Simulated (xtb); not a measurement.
**C3H8AlCl (SMILES [CH3][Al]([CH3])[CH2]Cl): GFN2-xTB**

What is the solvation energy at fixed shape (ALPB, ethylacetate) of C3H8AlCl at GFN2-xTB? 

The calculation is run with xtb 6.7.1 later snapshot.

1 further run of the same task is left out (set aside as unsound or not needed).

## (1) Starting point

The species is C3H8AlCl (13 atoms), meant as a singlet with charge 0. As SMILES, `[CH3][Al]([CH3])[CH2]Cl`. The shape was relaxed beforehand at GFN2-xTB.

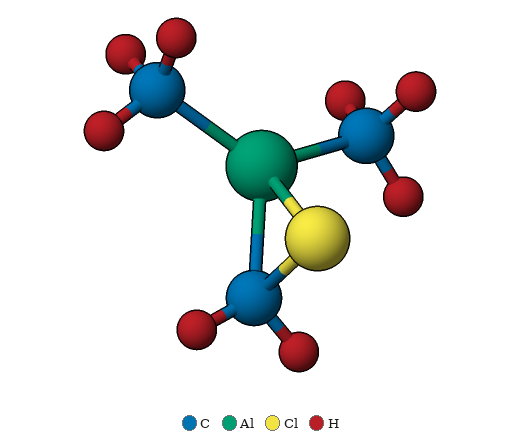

The structure, seen from a chosen angle (carbon blue, aluminium teal, chlorine yellow, hydrogen red).

## (2) The charge distribution at GFN2-xTB

The input, input.inp:

```
$chrg 0
$spin 0
$end
```

The input, coord:

```
$coord
     -3.296211484662     -1.142849668390      1.590525787314  c
     -0.000113383567     -0.194603996314      0.059790934583  al
      3.447899800686     -1.545304641151      0.686197350374  c
     -0.239012560243      2.304653289810     -2.825367323450  c
      0.261689273738      4.141259213072      0.072811147582  cl
     -3.507482865395     -0.467726113106      3.535242942166  h
     -3.567047032844     -3.189895492891      1.662751119797  h
     -4.892104094170     -0.361504607641      0.527668225779  h
      4.800131123684     -0.900511190168     -0.743361565644  h
      4.219777333551     -0.969542885500      2.518249033676  h
      3.495256337369     -3.610850884412      0.669756733090  h
      1.303249621848      2.838141872053     -4.085720162270  h
     -1.987462759791      3.033161608114     -3.640368406479  h
$end
```

Started as:

```sh
$ xtb --esp -I input.inp -- coord > coord.out
```

Log:

```text
* xtb version 6.7.1
[...]
          :  # basis functions                  40          :
[...]
          :  # electrons                        30          :
[...]
          :  Hamiltonian                  GFN2-xTB          :
[...]
          :  net charge                          0          :
          :  unpaired electrons                  0          :
[...]
   *** convergence criteria satisfied after 15 iterations ***
[...]
         ::                     SUMMARY                     ::
         :::::::::::::::::::::::::::::::::::::::::::::::::::::
         :: total energy             -16.084129238441 Eh    ::
         :: gradient norm              0.000186471218 Eh/a0 ::
         :: HOMO-LUMO gap              4.816895610884 eV    ::
         ::.................................................::
         :: SCC energy               -16.247440360464 Eh    ::
         :: -> isotropic ES            0.032197067697 Eh    ::
         :: -> anisotropic ES          0.001053143792 Eh    ::
         :: -> anisotropic XC          0.003663783374 Eh    ::
         :: -> dispersion             -0.007029025556 Eh    ::
         :: repulsion energy           0.163311122023 Eh    ::
         :: add. restraining           0.000000000000 Eh    ::
         :: total charge               0.000000000000 e     ::
         :::::::::::::::::::::::::::::::::::::::::::::::::::::
[...]
        15        2.0000           -0.3689204             -10.0388 (HOMO)
        16                         -0.1919027              -5.2219 (LUMO)
[...]
     #   Z          covCN         q      C6AA      α(0)
     1   6          3.609    -0.213    25.343     7.271
     2  13          3.258     0.261    95.797    19.945
     3   6          3.609    -0.213    25.343     7.271
     4   6          3.562    -0.115    23.664     7.091
     5  17          1.634    -0.107   102.530    15.492
     6   1          0.924     0.050     2.315     2.379
     7   1          0.924     0.039     2.457     2.451
     8   1          0.924     0.060     2.202     2.320
     9   1          0.924     0.060     2.201     2.320
    10   1          0.924     0.050     2.317     2.381
    11   1          0.924     0.039     2.457     2.451
    12   1          0.924     0.044     2.399     2.422
    13   1          0.924     0.044     2.399     2.422
[...]
     #   Z sym  total        # sym  WBO       # sym  WBO       # sym  WBO
 ---------------------------------------------------------------------------
     1   6      3.922 --     2      1.020     7      0.935     6      0.925
                             8      0.921
     2  13      3.737 --     1      1.020     3      1.020     4      0.786
                             5      0.459
     3   6      3.922 --     2      1.020    11      0.935    10      0.925
                             9      0.921
     4   6      3.652 --    12      0.960    13      0.960     5      0.865
                             2      0.786
     5  17      1.369 --     4      0.865     2      0.459
     6   1      0.997 --     1      0.925
     7   1      0.998 --     1      0.935
     8   1      0.996 --     1      0.921
     9   1      0.996 --     3      0.921
[...]
molecular dipole:
                 x           y           z       tot (Debye)
 q only:       -0.036      -0.347      -0.107
   full:       -0.020      -0.221      -0.042       0.573
molecular quadrupole (traceless):
[...]
          | TOTAL ENERGY              -16.084129238441 Eh   |
          | GRADIENT NORM               0.000186471218 Eh/α |
          | HOMO-LUMO GAP               4.816895610884 eV   |
           -------------------------------------------------
[...]
```

Standard error:

```text
normal termination of xtb
```

Wall time 0.92 s (1 thread of Arm Neoverse V2, shared host).

Atomic charges (e):

| atom | Mulliken |
| --- | --- |
| C1 | -0.213 |
| Al2 | +0.261 |
| C3 | -0.213 |
| C4 | -0.115 |
| Cl5 | -0.107 |
| H6 | +0.050 |
| H7 | +0.039 |
| H8 | +0.060 |
| H9 | +0.060 |
| H10 | +0.050 |
| H11 | +0.039 |
| H12 | +0.044 |
| H13 | +0.044 |

## (3) Energy and one-electron properties at GFN2-xTB (ALPB ethylacetate)

The input, .CHRG:

```
0
```

The input, .UHF:

```
0
```

The input, mol.coord:

```
$coord
     -3.296211484662     -1.142849668390      1.590525787314  c
     -0.000113383567     -0.194603996314      0.059790934583  al
      3.447899800686     -1.545304641151      0.686197350374  c
     -0.239012560243      2.304653289810     -2.825367323450  c
      0.261689273738      4.141259213072      0.072811147582  cl
     -3.507482865395     -0.467726113106      3.535242942166  h
     -3.567047032844     -3.189895492891      1.662751119797  h
     -4.892104094170     -0.361504607641      0.527668225779  h
      4.800131123684     -0.900511190168     -0.743361565644  h
      4.219777333551     -0.969542885500      2.518249033676  h
      3.495256337369     -3.610850884412      0.669756733090  h
      1.303249621848      2.838141872053     -4.085720162270  h
     -1.987462759791      3.033161608114     -3.640368406479  h
$end
```

Started as:

```sh
$ xtb mol.coord --esp --alpb ethylacetate --gfn 2 > run.log
```

Log:

```text
* xtb version 6.7.1
[...]
      * Solvation model:               ALPB
        Solvent                        ethylacetate
[...]
        Solvent mass                       7.2106E+01 g/mol
[...]
          :  # basis functions                  40          :
[...]
          :  # electrons                        30          :
[...]
          :  Hamiltonian                  GFN2-xTB          :
[...]
          :  net charge                          0          :
          :  unpaired electrons                  0          :
[...]
   *** convergence criteria satisfied after 15 iterations ***
[...]
         ::                     SUMMARY                     ::
         :::::::::::::::::::::::::::::::::::::::::::::::::::::
         :: total energy             -16.092644458473 Eh    ::
         :: w/o Gsasa/hb/shift       -16.084313955847 Eh    ::
         :: gradient norm              0.002584484584 Eh/a0 ::
         :: HOMO-LUMO gap              4.800708903350 eV    ::
         ::.................................................::
         :: SCC energy               -16.255955580496 Eh    ::
         :: -> isotropic ES            0.032631619937 Eh    ::
         :: -> anisotropic ES          0.000823405379 Eh    ::
         :: -> anisotropic XC          0.003621081892 Eh    ::
         :: -> dispersion             -0.007013278618 Eh    ::
         :: -> Gsolv                  -0.008546991199 Eh    ::
         ::    -> Gelec               -0.000216488573 Eh    ::
         ::    -> Gsasa               -0.010482713700 Eh    ::
         ::    -> Ghb                 -0.000266585633 Eh    ::
         ::    -> Gshift               0.002418796707 Eh    ::
[...]
        15        2.0000           -0.3664749              -9.9723 (HOMO)
        16                         -0.1900521              -5.1716 (LUMO)
[...]
     #   Z          covCN         q      C6AA      α(0)
     1   6          3.609    -0.216    25.423     7.283
     2  13          3.258     0.262    95.777    19.943
     3   6          3.609    -0.216    25.422     7.283
     4   6          3.562    -0.115    23.667     7.091
     5  17          1.634    -0.118   102.850    15.516
     6   1          0.924     0.052     2.301     2.372
     7   1          0.924     0.042     2.428     2.437
     8   1          0.924     0.063     2.165     2.301
     9   1          0.924     0.063     2.166     2.301
    10   1          0.924     0.051     2.303     2.373
    11   1          0.924     0.042     2.428     2.437
    12   1          0.924     0.046     2.375     2.410
    13   1          0.924     0.046     2.374     2.410
[...]
     #   Z sym  total        # sym  WBO       # sym  WBO       # sym  WBO
 ---------------------------------------------------------------------------
     1   6      3.923 --     2      1.022     7      0.934     6      0.925
                             8      0.920
     2  13      3.734 --     1      1.022     3      1.022     4      0.785
                             5      0.451
     3   6      3.922 --     2      1.022    11      0.934    10      0.925
                             9      0.920
     4   6      3.647 --    12      0.960    13      0.960     5      0.862
                             2      0.785
     5  17      1.358 --     4      0.862     2      0.451
     6   1      0.997 --     1      0.925
     7   1      0.998 --     1      0.934
     8   1      0.996 --     1      0.920
     9   1      0.996 --     3      0.920
[...]
molecular dipole:
                 x           y           z       tot (Debye)
 q only:       -0.040      -0.389      -0.119
   full:       -0.022      -0.247      -0.048       0.642
molecular quadrupole (traceless):
[...]
          | TOTAL ENERGY              -16.092644458473 Eh   |
          | GRADIENT NORM               0.002584484584 Eh/α |
          | HOMO-LUMO GAP               4.800708903350 eV   |
           -------------------------------------------------
[...]
```

Standard error:

```text
normal termination of xtb
```

Wall time 0.92 s (1 thread of Arm Neoverse V2, shared host).

Atomic charges (e):

| atom | Mulliken |
| --- | --- |
| C1 | -0.216 |
| Al2 | +0.262 |
| C3 | -0.216 |
| C4 | -0.115 |
| Cl5 | -0.118 |
| H6 | +0.052 |
| H7 | +0.042 |
| H8 | +0.063 |
| H9 | +0.063 |
| H10 | +0.051 |
| H11 | +0.042 |
| H12 | +0.046 |
| H13 | +0.046 |

## (4) Outcome

At GFN2-xTB:

| quantity | value |
| --- | --- |
| gas phase: total energy | -16.08413 Eh |
| gas phase: dipole moment | 0.57 D |
| gas phase: HOMO energy | -10.04 eV |
| gas phase: LUMO energy | -5.22 eV |
| gas phase: HOMO–LUMO gap | 4.82 eV |
| gas phase: dispersion energy | -18.45 kJ/mol |
| gas phase: mean polarisability (D4 model) | 76.2 bohr³ |
| ALPB, ethylacetate: total energy | -16.09264 Eh |
| ALPB, ethylacetate: dipole moment | 0.64 D |
| ALPB, ethylacetate: HOMO energy | -9.97 eV |
| ALPB, ethylacetate: LUMO energy | -5.17 eV |
| ALPB, ethylacetate: HOMO–LUMO gap | 4.80 eV |
| ALPB, ethylacetate: dispersion energy | -18.41 kJ/mol |
| ALPB, ethylacetate: solvent term in the energy | -22.4 kJ/mol |
| ALPB, ethylacetate: mean polarisability (D4 model) | 76.2 bohr³ |
| energy change from gas to solvent at fixed shape | -0.232 eV |

In words: The solvent model (ALPB, ethylacetate) lowers the energy by 0.23 eV (−22.4 kJ/mol) at the same shape. Mulliken charges (gas phase) run from -0.21 on C1 to +0.26 on Al2. Mulliken charges (ALPB, ethylacetate) run from -0.22 on C1 to +0.26 on Al2.
